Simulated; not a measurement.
# Al5Cl: one candidate of a structure search

Aim: relax a trial structure of Al5Cl and see where it ends.

Computed with an electronic-structure code (DFT PBE, scalar-relativistic, plane waves, PAW, unless a step's input says otherwise).

### 1 The system as given

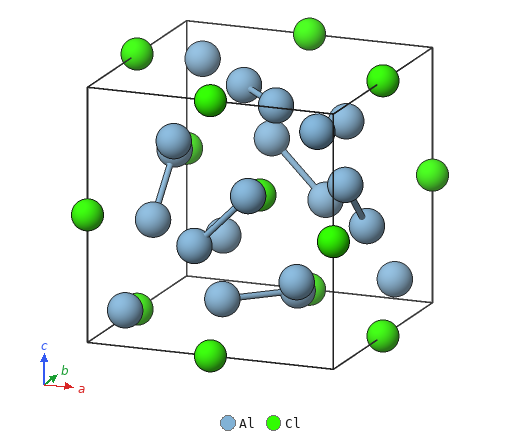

Start, viewed slightly off an axis; aluminium light blue, chlorine green. The cell drawn here is the conventional one.

Structure file:

```
CELL_PARAMETERS angstrom
0.00000 3.89571 3.89571
3.89571 0.00000 3.89571
3.89571 3.89571 0.00000
ATOMIC_POSITIONS crystal
Al 0.89083 0.89083 0.89083
Al 0.89083 0.89083 0.32752
Al 0.89083 0.32752 0.89083
Al 0.32752 0.89083 0.89083
Al 0.25000 0.25000 0.25000
Cl 0.50000 0.50000 0.50000
```

Recipe of the guess: random cell by space group and Wyckoff sites (F-43m, No. 216). Its size is a rough estimate.

### 2 A first look at the guess

input.yaml reads:

```yaml
crystal:
  lattice:
    - [0.0, 3.8957101, 3.8957101]
    - [3.8957101, 0.0, 3.8957101]
    - [3.8957101, 3.8957101, 0.0]
  atoms:
    - { symbol: Al, position: [0.89082562, 0.89082562, 0.89082562] }
    - { symbol: Al, position: [0.89082562, 0.89082562, 0.32752314] }
    - { symbol: Al, position: [0.89082562, 0.32752314, 0.89082562] }
    - { symbol: Al, position: [0.32752314, 0.89082562, 0.89082562] }
    - { symbol: Al, position: [0.25, 0.25, 0.25] }
    - { symbol: Cl, position: [0.5, 0.5, 0.5] }
basis:
  ecutwfc: 420
kpoints:
  mp_grid: { grid: [4, 4, 4] }
hamiltonian:
  xc: pbe
scf:
  occupations: { method: gaussian, width: 0.1 }
  lower_state_search: "off"
output:
  forces: true
  stress: true
  eigenvalues: true
```

Run with:

```
$ dft run input.yaml --threads 1 --pin off --max-ram 2560MiB --backend cpu --events-out ev --progress --plain --runs-dir out
```

Standard output (excerpt; [...] marks lines left out):

```text
Warning: RAYON_NUM_THREADS=1 ignored (pool sized by the plan → 1); use --threads N
[...]
Pseudopotentials: kind: paw
Pseudopotential: Al, paw, valence charge 3, recommended cutoff 420 eV (normal), Al.paw
Pseudopotential: Cl, paw, valence charge 7, recommended cutoff 420 eV (normal), Cl.paw
Functional definition: PBE
[...]
Crystal: 6 atoms, lattice volume = 118.247 Å³
Basis set: ecut = 420 eV, 2277 PW (Γ), exchange–correlation on 80×80×80 points (8 copies of the dense FFT grid, shifted against one another)
Bands: 17, of which v1, the nominal top of the filled ones, is band 11 counted from 1 (10 counted from 0)
Symmetry: 24 space group operations
Space group: F-43m (ITA 216), of the structure as read, at distance tolerance 4.9e-5 Å
[...]
--- Forces (eV/Å), atoms counted from 1 ---
  atom   1  Al    -2.43432431    -2.43432431    -2.43432431
  atom   2  Al     2.43432431     2.43432431    -2.43432431
  atom   3  Al     2.43432431    -2.43432431     2.43432431
  atom   4  Al    -2.43432431     2.43432431     2.43432431
  atom   5  Al     0.00000000    -0.00000000     0.00000000
  atom   6  Cl    -0.00000000     0.00000000    -0.00000000
[...]
--- Stress (GPa, compression-positive) ---
        5.321181      -0.000000      -0.000000
       -0.000000       5.321181       0.000000
       -0.000000       0.000000       5.321181
  P = ⅓ Tr σ = 5.3212 GPa (53.212 kbar)
--- Band table (eV; the first three rows and the last of 8) ---
  k-point 0: bands = ["-9.5699", "-3.4073", "1.4480", "1.4480", "1.4480", "2.3388", "3.7880", "3.7880", "3.7880", "3.8675", "4.3857", "4.3857", "4.3857", "6.1865", "6.1865", "10.3222", "10.3222"]
[...]
```

Wall time 4.3 s (1 thread of Intel Xeon at 2.50GHz (Skylake/Cascade Lake), shared host); peak memory 0.33 GiB.

The probe gives pressure 5.3 GPa, largest force 4.22 eV/Å, gap on this mesh none (metal). A cheap, loose relaxation comes first.

### 3 Coarse relaxation

Edit input.yaml of step 2 so:

```diff
@@ -25 +25,6 @@
   eigenvalues: true
+relax:
+  adjacent_minimum: "off"
+  f_tol: 0.04
+  max_steps: 70
+  cell: { stress_tol: 0.4 }
```

Run with:

```
$ dft run input.yaml --threads 1 --pin off --max-ram 2560MiB --backend cpu --events-out ev --progress --plain --runs-dir out
```

Standard output:

```text
Warning: RAYON_NUM_THREADS=1 ignored (pool sized by the plan → 1); use --threads N
Engine: dft, x86_64-unknown-linux-gnu
[... 4 set-up lines as earlier in the session ...]
  parameter kappa = 0.804
  parameter beta = 0.06672455060314922
  exchange = pbe_x(kappa = kappa, mu = beta*pi^2/3)
  correlation = pbe_c(beta = beta)
Crystal: 6 atoms, lattice volume = 118.247 Å³
Basis set: ecut = 420 eV, 2277 PW (Γ), exchange–correlation on 80×80×80 points (8 copies of the dense FFT grid, shifted against one another)
Bands: 17, of which v1, the nominal top of the filled ones, is band 11 counted from 1 (10 counted from 0)
[... 2 set-up lines as earlier in the session ...]
k-points: 8 of 64 (time reversal used)
Non-local potential: Al, projectors of the file, l = 0: 2, l = 1: 2, l = 2: 1
Non-local potential: Cl, projectors of the file, l = 0: 2, l = 1: 2, l = 2: 2
PAW form: soft (Blöchl's): semilocal exchange-correlation on the pseudo side does not see the compensation charge
PAW one-centre angular grid: Al, 110 points (default); XC on 64 Gauss nodes
PAW one-centre angular grid: Cl, 110 points (default); XC on 64 Gauss nodes
Initial density: superposition of atomic densities (neutral atoms: chi_scale 0, normalization atom), corrected by the library's trained network
Initial wavefunctions: pseudopotential atomic-orbital guess
Functional: x = pbe(κ = 0.804, μ = 0.2195149727645171), c = pbe(β = 0.06672455060314922)
SCF iter   1: F=—  HF=-3764.282806 eV  |F-HF|=—  |Δ(HF+E_count)|=         —  Δρ=2.47e-3  dr2=1.24e-2  ethr=1.77e-3  ⟨swp⟩=6.8  Hψ=858  notcnv=0
preconditioner: auto → Kerker (q_TF=auto, 2.061 Å⁻¹)  [metal: Δε(μ)=0.087 eV  Ē_g=7.122 eV  σ=0.100 eV  W_gap=0.46  n_scr=14 (ndim 8)  ℏωp=16.0 eV  f_vac=0.000  D(μ)=4.62/eV (n_scr^D=26)]
SCF iter   2: F=—  HF=-3764.280926 eV  |F-HF|=—  |Δ(HF+E_count)|=   1.88e-3  Δρ=1.14e-3  dr2=2.80e-3  ethr=5.65e-5  ⟨swp⟩=1.2  Hψ=222  notcnv=0
SCF iter   3: F=—  HF=-3764.280694 eV  |F-HF|=—  |Δ(HF+E_count)|=   2.32e-4  Δρ=2.84e-4  dr2=1.60e-4  ethr=1.27e-5  ⟨swp⟩=2.8  Hψ=200  notcnv=0
SCF iter   4: F=—  HF=-3764.280685 eV  |F-HF|=—  |Δ(HF+E_count)|=   9.02e-6  Δρ=4.88e-5  dr2=3.73e-6  ethr=7.27e-7  ⟨swp⟩=2.8  Hψ=204  notcnv=0
SCF iter   5: F=—  HF=-3764.280692 eV  |F-HF|=—  |Δ(HF+E_count)|=   6.58e-6  Δρ=1.39e-5  dr2=2.31e-7  ethr=1.70e-8  ⟨swp⟩=2.6  Hψ=218  notcnv=0
SCF iter   6: F=-3764.280692 eV  HF=-3764.280692 eV  |F-HF|=2.62e-9  |Δ(HF+E_count)|=   7.49e-8  Δρ=2.73e-6  dr2=1.16e-8  ethr=4.55e-10  ⟨swp⟩=7.5  Hψ=661  notcnv=0
SCF 1 converged in 6 iterations: F = -3764.280692 eV  dr2 = 1.16e-8
relax step   1: F+E_penalty+E_count = -3764.28069208 eV  Δ(F+E_penalty+E_count) = +0.000e0 eV  max|allowed force component| = 2.434e0 eV/Å  Δτ_max = 0.0000 Å  P = +5.321 GPa  Ω = 118.247 Å³  (6 SCF iters, dr2 threshold 1.00e-7 eV, accepted)
Crystal: 6 atoms, lattice volume = 103.528 Å³
Basis set: ecut = 420 eV, 2085 PW (Γ), exchange–correlation on 80×80×80 points (8 copies of the dense FFT grid, shifted against one another)
Initial density: handed on by an earlier stage of this run
Initial wavefunctions: those handed on with the density
SCF iter   1: F=—  HF=-3765.676486 eV  |F-HF|=—  |Δ(HF+E_count)|=         —  Δρ=1.57e-2  dr2=7.49e-1  ethr=3.10e-3  ⟨swp⟩=7.4  Hψ=840  notcnv=0
preconditioner: auto → none  [insulator: Δε(μ)=0.326 eV  Ē_g=7.592 eV  σ=0.100 eV  W_gap=0.67  n_scr=14 (ndim 8)  ℏωp=17.1 eV  f_vac=0.000  D(μ)=5.61/eV (n_scr^D=58)  ε∞_Penn≈6.1]
SCF iter   2: F=—  HF=-3765.475918 eV  |F-HF|=—  |Δ(HF+E_count)|=   2.01e-1  Δρ=5.88e-3  dr2=1.23e-1  ethr=3.10e-3  ⟨swp⟩=2.6  Hψ=281  notcnv=0  defer=6
SCF iter   3: F=—  HF=-3765.446468 eV  |F-HF|=—  |Δ(HF+E_count)|=   2.95e-2  Δρ=2.48e-3  dr2=1.27e-2  ethr=5.60e-4  ⟨swp⟩=2.2  Hψ=199  notcnv=0  defer=6
SCF iter   4: F=—  HF=-3765.442970 eV  |F-HF|=—  |Δ(HF+E_count)|=   3.50e-3  Δρ=6.03e-4  dr2=5.80e-4  ethr=5.78e-5  ⟨swp⟩=2.0  Hψ=201  notcnv=0  defer=6
SCF iter   5: F=—  HF=-3765.442818 eV  |F-HF|=—  |Δ(HF+E_count)|=   1.52e-4  Δρ=6.68e-5  dr2=6.49e-6  ethr=2.64e-6  ⟨swp⟩=2.0  Hψ=197  notcnv=0  defer=6
SCF iter   6: F=-3765.442817 eV  HF=-3765.442818 eV  |F-HF|=9.61e-8  |Δ(HF+E_count)|=   6.07e-7  Δρ=1.38e-5  dr2=2.47e-7  ethr=2.73e-9  ⟨swp⟩=8.0  Hψ=716  notcnv=0
SCF 2 converged in 6 iterations: F = -3765.442817 eV  dr2 = 2.47e-7
relax step   2: F+E_penalty+E_count = -3765.44281743 eV  Δ(F+E_penalty+E_count) = -1.162e0 eV  max|allowed force component| = 4.751e-1 eV/Å  Δτ_max = 0.1739 Å  P = +8.662 GPa  Ω = 103.528 Å³  energy of the carried Pulay correction = +3.160e-3 eV  (6 SCF iters, dr2 threshold 6.00e-7 eV, accepted)
Crystal: 6 atoms, lattice volume = 118.435 Å³
iter 1 solved again at ethr=2.23e-3 eV; its pass at ethr=3.10e-3 eV (dr2=4.91e-1 eV) is discarded
SCF iter   1: F=—  HF=-3765.941938 eV  |F-HF|=—  |Δ(HF+E_count)|=         —  Δρ=1.10e-2  dr2=4.92e-1  ethr=2.23e-3  ⟨swp⟩=1.0  Hψ=1015  notcnv=0
preconditioner: auto → none  [insulator: Δε(μ)=0.163 eV  Ē_g=6.188 eV  σ=0.100 eV  W_gap=0.69  n_scr=14 (ndim 8)  ℏωp=15.3 eV  f_vac=0.000  D(μ)=7.02/eV (n_scr^D=64)  ε∞_Penn≈7.1]
SCF iter   2: F=—  HF=-3765.802404 eV  |F-HF|=—  |Δ(HF+E_count)|=   1.40e-1  Δρ=3.32e-3  dr2=3.22e-2  ethr=2.23e-3  ⟨swp⟩=2.4  Hψ=232  notcnv=0
SCF iter   3: F=—  HF=-3765.792075 eV  |F-HF|=—  |Δ(HF+E_count)|=   1.03e-2  Δρ=1.23e-3  dr2=4.60e-3  ethr=1.47e-4  ⟨swp⟩=2.2  Hψ=263  notcnv=0
SCF iter   4: F=—  HF=-3765.790671 eV  |F-HF|=—  |Δ(HF+E_count)|=   1.40e-3  Δρ=5.00e-4  dr2=4.15e-4  ethr=2.09e-5  ⟨swp⟩=2.1  Hψ=194  notcnv=0
SCF iter   5: F=—  HF=-3765.790530 eV  |F-HF|=—  |Δ(HF+E_count)|=   1.41e-4  Δρ=1.12e-4  dr2=1.44e-5  ethr=1.89e-6  ⟨swp⟩=2.5  Hψ=203  notcnv=0
SCF iter   6: F=-3765.790526 eV  HF=-3765.790527 eV  |F-HF|=5.04e-8  |Δ(HF+E_count)|=   3.71e-6  Δρ=1.99e-5  dr2=3.39e-7  ethr=2.73e-9  ⟨swp⟩=6.5  Hψ=735  notcnv=0
SCF 3 converged in 6 iterations: F = -3765.790526 eV  dr2 = 3.39e-7
relax step   3: F+E_penalty+E_count = -3765.79052647 eV  Δ(F+E_penalty+E_count) = -3.477e-1 eV  max|allowed force component| = 2.705e-1 eV/Å  Δτ_max = 0.0029 Å  P = -0.250 GPa  Ω = 118.435 Å³  energy of the carried Pulay correction = -3.776e-5 eV  (6 SCF iters, dr2 threshold 6.00e-7 eV, accepted)
Crystal: 6 atoms, lattice volume = 117.494 Å³
iter 1 solved again at ethr=9.20e-5 eV; its pass at ethr=3.10e-3 eV (dr2=2.02e-2 eV) is discarded
SCF iter   1: F=—  HF=-3765.825854 eV  |F-HF|=—  |Δ(HF+E_count)|=         —  Δρ=2.25e-3  dr2=2.16e-2  ethr=9.20e-5  ⟨swp⟩=1.0  Hψ=857  notcnv=0
preconditioner: auto → none  [insulator: Δε(μ)=0.150 eV  Ē_g=7.165 eV  σ=0.100 eV  W_gap=0.66  n_scr=14 (ndim 8)  ℏωp=16.1 eV  f_vac=0.000  D(μ)=6.55/eV (n_scr^D=58)  ε∞_Penn≈6.0]
SCF iter   2: F=—  HF=-3765.820663 eV  |F-HF|=—  |Δ(HF+E_count)|=   5.19e-3  Δρ=9.05e-4  dr2=3.79e-3  ethr=9.20e-5  ⟨swp⟩=2.1  Hψ=204  notcnv=0
SCF iter   3: F=—  HF=-3765.819651 eV  |F-HF|=—  |Δ(HF+E_count)|=   1.01e-3  Δρ=2.29e-4  dr2=7.49e-5  ethr=1.72e-5  ⟨swp⟩=2.2  Hψ=192  notcnv=0
SCF iter   4: F=—  HF=-3765.819618 eV  |F-HF|=—  |Δ(HF+E_count)|=   3.37e-5  Δρ=2.73e-5  dr2=1.37e-6  ethr=3.41e-7  ⟨swp⟩=2.8  Hψ=214  notcnv=0
iter 5 did not close the SCF: its close was put off for the readings that it lacked (scf_convergence_deferred on its scf_iter line)
SCF iter   5: F=-3765.819617 eV  HF=-3765.819617 eV  |F-HF|=7.20e-8  |Δ(HF+E_count)|=   2.23e-7  Δρ=5.86e-6  dr2=1.01e-7  ethr=6.25e-9  ⟨swp⟩=2.1  Hψ=202  notcnv=0
SCF iter   6: F=-3765.819617 eV  HF=-3765.819617 eV  |F-HF|=2.47e-10  |Δ(HF+E_count)|=   2.52e-8  Δρ=1.38e-6  dr2=1.65e-9  ethr=4.59e-10  ⟨swp⟩=2.0  Hψ=430  notcnv=0
SCF 4 converged in 6 iterations: F = -3765.819617 eV  dr2 = 1.65e-9
relax step   4: F+E_penalty+E_count = -3765.81961739 eV  Δ(F+E_penalty+E_count) = -2.909e-2 eV  max|allowed force component| = 8.312e-2 eV/Å  Δτ_max = 0.0229 Å  P = -0.017 GPa  Ω = 117.494 Å³  energy of the carried Pulay correction = +1.520e-4 eV  (6 SCF iters, dr2 threshold 6.00e-7 eV, accepted)
Crystal: 6 atoms, lattice volume = 117.433 Å³
iter 1 solved again at ethr=2.03e-5 eV; its pass at ethr=3.10e-3 eV (dr2=4.48e-3 eV) is discarded
SCF iter   1: F=—  HF=-3765.823857 eV  |F-HF|=—  |Δ(HF+E_count)|=         —  Δρ=1.04e-3  dr2=4.77e-3  ethr=2.03e-5  ⟨swp⟩=1.0  Hψ=835  notcnv=0
preconditioner: auto → none  [insulator: Δε(μ)=0.144 eV  Ē_g=7.172 eV  σ=0.100 eV  W_gap=0.64  n_scr=14 (ndim 8)  ℏωp=16.1 eV  f_vac=0.000  D(μ)=6.53/eV (n_scr^D=58)  ε∞_Penn≈6.0]
SCF iter   2: F=—  HF=-3765.822752 eV  |F-HF|=—  |Δ(HF+E_count)|=   1.11e-3  Δρ=4.19e-4  dr2=7.97e-4  ethr=2.03e-5  ⟨swp⟩=2.4  Hψ=206  notcnv=0
SCF iter   3: F=—  HF=-3765.822535 eV  |F-HF|=—  |Δ(HF+E_count)|=   2.16e-4  Δρ=8.60e-5  dr2=5.62e-6  ethr=3.62e-6  ⟨swp⟩=2.4  Hψ=193  notcnv=0
SCF iter   4: F=—  HF=-3765.822504 eV  |F-HF|=—  |Δ(HF+E_count)|=   3.13e-5  Δρ=1.36e-5  dr2=4.84e-7  ethr=2.55e-8  ⟨swp⟩=1.9  Hψ=169  notcnv=0
iter 5 did not close the SCF: its close was put off for the readings that it lacked (scf_convergence_deferred on its scf_iter line)
SCF iter   5: F=-3765.822504 eV  HF=-3765.822504 eV  |F-HF|=3.19e-10  |Δ(HF+E_count)|=   1.12e-7  Δρ=1.25e-6  dr2=1.65e-9  ethr=2.20e-9  ⟨swp⟩=2.4  Hψ=197  notcnv=0
SCF iter   6: F=-3765.822504 eV  HF=-3765.822504 eV  |F-HF|=3.27e-11  |Δ(HF+E_count)|=  4.08e-10  Δρ=4.13e-7  dr2=1.27e-10  ethr=7.51e-12  ⟨swp⟩=1.0  Hψ=388  notcnv=0
SCF 5 converged in 6 iterations: F = -3765.822504 eV  dr2 = 1.27e-10
relax step   5: F+E_penalty+E_count = -3765.82250371 eV  Δ(F+E_penalty+E_count) = -2.886e-3 eV  max|allowed force component| = 2.026e-4 eV/Å  Δτ_max = 0.0100 Å  P = -0.023 GPa  Ω = 117.433 Å³  energy of the carried Pulay correction = +1.644e-4 eV  (6 SCF iters, dr2 threshold 4.32e-7 eV, accepted)
Initial wavefunctions: pseudopotential atomic-orbital guess (no wavefunctions were taken with the density)
iter 1 solved again at ethr=2.31e-7 eV; its pass at ethr=3.10e-3 eV (dr2=5.08e-5 eV) is discarded
SCF iter   1: F=—  HF=-3765.822360 eV  |F-HF|=—  |Δ(HF+E_count)|=         —  Δρ=4.31e-6  dr2=3.30e-9  ethr=2.31e-7  ⟨swp⟩=2.5  Hψ=1159  notcnv=0
eigensolver tolerance schedule: the retry pair's looser diagonalisation over-reported the residual by 15401.97 of it (diagonalisation noise at an unbounded share of the residual, at the tolerance the schedule requests for it); recorded, not acted on — ethr = c·dr2/N_el stays at c = 1.0e-1
preconditioner: auto → none  [insulator: Δε(μ)=0.151 eV  Ē_g=7.169 eV  σ=0.100 eV  W_gap=0.66  n_scr=14 (ndim 8)  ℏωp=16.1 eV  f_vac=0.000  D(μ)=6.57/eV (n_scr^D=58)  ε∞_Penn≈6.0]
SCF iter   2: F=—  HF=-3765.822333 eV  |F-HF|=—  |Δ(HF+E_count)|=   2.70e-5  Δρ=2.29e-6  dr2=1.19e-9  ethr=1.50e-11  ⟨swp⟩=3.1  Hψ=277  notcnv=0
iter 3 did not close the SCF: its close was put off for the readings that it lacked (scf_convergence_deferred on its scf_iter line)
SCF iter   3: F=-3765.822333 eV  HF=-3765.822333 eV  |F-HF|=1.85e-9  |Δ(HF+E_count)|=   7.44e-9  Δρ=1.01e-6  dr2=1.65e-10  ethr=5.41e-12  ⟨swp⟩=2.5  Hψ=221  notcnv=0
iter 4 did not close the SCF: its close was put off for the readings that it lacked (scf_convergence_deferred on its scf_iter line)
SCF iter   4: F=-3765.822333 eV  HF=-3765.822333 eV  |F-HF|=1.95e-10  |Δ(HF+E_count)|=   1.67e-9  Δρ=3.92e-7  dr2=9.03e-11  ethr=1.00e-12  ⟨swp⟩=2.0  Hψ=220  notcnv=0
iter 5 did not close the SCF: its close was put off for the readings that it lacked (scf_convergence_deferred on its scf_iter line)
SCF iter   5: F=-3765.822333 eV  HF=-3765.822333 eV  |F-HF|=1.00e-11  |Δ(HF+E_count)|=  2.31e-10  Δρ=9.19e-8  dr2=5.11e-12  ethr=1.00e-12  ⟨swp⟩=1.9  Hψ=194  notcnv=0
SCF iter   6: F=-3765.822333 eV  HF=-3765.822333 eV  |F-HF|=2.27e-12  |Δ(HF+E_count)|=  1.27e-11  Δρ=2.61e-8  dr2=1.35e-12  ethr=1.00e-12  ⟨swp⟩=1.0  Hψ=304  notcnv=0
SCF 6 converged in 6 iterations: F = -3765.822333 eV  dr2 = 1.35e-12
relax step   6: F+E_penalty+E_count = -3765.82233308 eV  Δ(F+E_penalty+E_count) = +1.706e-4 eV  max|allowed force component| = 1.886e-4 eV/Å  Δτ_max = 0.0000 Å  P = -0.022 GPa  Ω = 117.433 Å³  stress off target by 2.16e-2 GPa  SCF on the basis re-selected at this cell (its energy is not comparable with the rows above)  (6 SCF iters)
basis re-selected at this cell: Δ(F+E_penalty+E_count) = +1.706e-4 eV, ΔP = +0.001 GPa vs the last step (what re-selecting the basis moved, of the pressure what is left beyond the Pulay correction that the steps carried, after the strain that the cell walked since its last selection, with what the two solves' SCF thresholds leave and, on support functions, any second-order correction that the steps lacked; it is no measure of the basis error at this ecutwfc). This SCF's stress stands 2.16e-2 GPa from its target on what of the cell is left free (relax.cell.stress_tol is 4.00e-1 GPa) and its largest allowed force component is 1.89e-4 eV/Å (relax.f_tol is 4.00e-2 eV/Å): within both
SCF converged after 6 iterations
Free energy (F): -3765.822333 eV
Harris-Foulkes:  -3765.822333 eV  (|F-HF|=2.27e-12)
Internal energy: -3765.789459 eV  (E = F + TS)
E sigma→0 (E₀):  -3765.805896 eV
Entropy (-TS):   -0.032874 eV (-5.479 meV/atom)
Fermi energy:    6.385417 eV
--- Per-component energies (eV) ---
  E_band       = 26.631593
  E_kinetic    = 265.053539
  E_local      = -240.449160  (includes V_loc(G=0)·N_el)
  E_nonlocal   = 82.727679
  E_hartree    = 97.085111
  E_xc         = -301.049942
  E_vxc        = -260.436662  (∫ρ·V_xc dr)
  E_paw        = -2995.105031  (= ΣΔE_a)
  E_vpaw       = -14.434092  (= ΣTr[D̂ρ^β])
  E_aug_tail   = 0.000082  (compensation charges beyond the density's cutoff)
  E_ewald      = -674.051737
  E_smearing   = -0.032874  (= −TS)
  E_closure    = 0.000000  (closes the sum)
  Σ components = -3765.822333   (vs F -3765.822333, Δ=0.00e0)
--- Forces (eV/Å), atoms counted from 1 ---
  atom   1  Al    -0.00018864    -0.00018864    -0.00018864
  atom   2  Al     0.00018864     0.00018864    -0.00018864
  atom   3  Al     0.00018864    -0.00018864     0.00018864
  atom   4  Al    -0.00018864     0.00018864     0.00018864
  atom   5  Al    -0.00000000    -0.00000000    -0.00000000
  atom   6  Cl     0.00000000    -0.00000000     0.00000000
  max |Σ_I F_I| component: 1.56e-16 eV/Å
--- Stress (GPa, compression-positive) ---
       -0.021593      -0.000000      -0.000000
       -0.000000      -0.021593      -0.000000
       -0.000000      -0.000000      -0.021593
  P = ⅓ Tr σ = -0.0216 GPa (-0.216 kbar)
--- Band table (eV; the first three rows and the last of 8) ---
  k-point 0: bands = ["-9.5288", "-2.7455", "1.5251", "1.5251", "1.5251", "2.2271", "3.8922", "3.8922", "3.8922", "4.0523", "4.7711", "4.7711", "4.7711", "6.2759", "6.2759", "10.0780", "10.0780"]
  k-point 1: bands = ["-9.4980", "-2.6082", "0.5050", "1.3984", "1.3984", "1.9657", "2.9508", "3.5560", "3.5560", "4.9204", "4.9204", "5.6044", "7.3962", "7.5271", "7.5271", "8.5653", "10.1192"]
  k-point 2: bands = ["-9.4668", "-2.3699", "-0.4640", "1.3195", "1.3195", "1.6940", "3.0695", "3.0695", "3.4876", "5.8800", "5.8800", "5.8899", "7.8806", "7.8806", "8.3256", "10.0243", "10.0243"]
  k-point 7: bands = ["-9.4486", "-1.3847", "-1.3514", "-0.5389", "1.7824", "2.1346", "2.6378", "3.1936", "5.0168", "5.1506", "6.5970", "6.7946", "8.3523", "8.5266", "9.0749", "9.2977", "9.4211"]
--- Relaxed structure (5 steps of the walk, 5 accepted, 1 SCFs on fresh bases) ---
  F+E_penalty+E_count = -3765.82233308 eV   max|allowed force component| = 1.886e-4 eV/Å   (the final SCF, on the basis selected at the relaxed cell)
  cell:  # Å, volume = 117.4329 Å³
    - [-2.6989636320593468e-33, 3.886749950422524, 3.8867499504225234]
    - [3.886749950422524, 8.050683575468516e-33, 3.8867499504225234]
    - [3.886749950422524, 3.886749950422524, 1.2281434643236152e-32]
  atoms:
    - { symbol: Al, position: [0.8752911027446835, 0.8752911027446835, 0.8752911027446837] }
    - { symbol: Al, position: [0.8752911027446835, 0.8752911027446835, 0.37412669176594915] }
    - { symbol: Al, position: [0.8752911027446835, 0.3741266917659489, 0.8752911027446838] }
    - { symbol: Al, position: [0.3741266917659489, 0.8752911027446835, 0.8752911027446838] }
    - { symbol: Al, position: [0.24999999999999994, 0.24999999999999994, 0.25] }
    - { symbol: Cl, position: [0.4999999999999999, 0.4999999999999999, 0.5] }
```

Run time: 27 s. Hardware: 1 thread of Intel Xeon at 2.50GHz (Skylake/Cascade Lake), shared host; peak memory 0.34 GiB.

Relaxation path:

```
step  E - E(step 1) (eV/cell)  largest force component (eV/Å)  pressure (GPa)  volume (Å³)
   1                   0.0000                          2.4343            5.32       118.25
   2                  -1.1621                          0.4751            8.66       103.53
   3                  -1.5098                          0.2705           -0.25       118.43
   4                  -1.5389                          0.0831           -0.02       117.49
   5                  -1.5418                          0.0002           -0.02       117.43
   6                  -1.5416                          0.0002           -0.02       117.43
```

Step 1 is the start. Step 6 repeats the geometry before it on a plane-wave basis chosen anew for that cell, so its energy need not be comparable with the rows above.

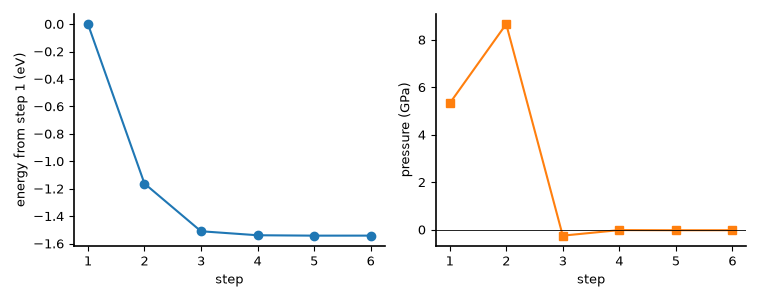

Energy and pressure along the relaxation.

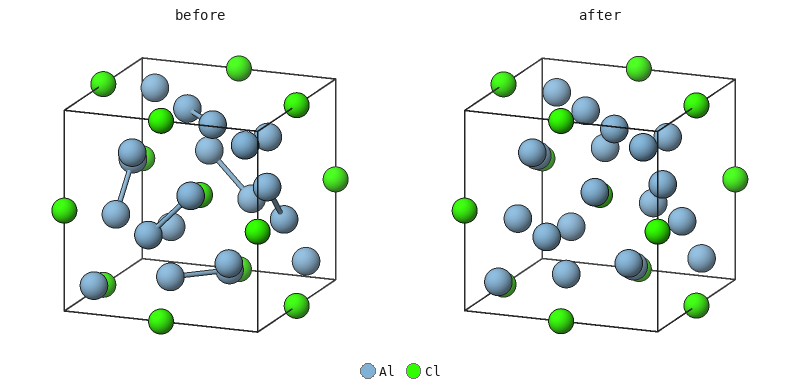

Before and after, at one scale.

Lengths and angles in the start's conventional setting:

|  | before | after | change |
| --- | --- | --- | --- |
| a (Å) | 7.791 | 7.773 | -0.2 % |
| b (Å) | 7.791 | 7.773 | -0.2 % |
| c (Å) | 7.791 | 7.773 | -0.2 % |
| volume (Å³/atom) | 19.71 | 19.57 | -0.7 % |
| shortest distance (Å) | 2.406 | 2.742 | +14.0 % |
| space group (0.01 Å) | F-43m | F-43m | same |

The run keeps the 24 symmetry operations of the start, so it could not have lowered the symmetry.

(Part 1 of 2 ends here.)
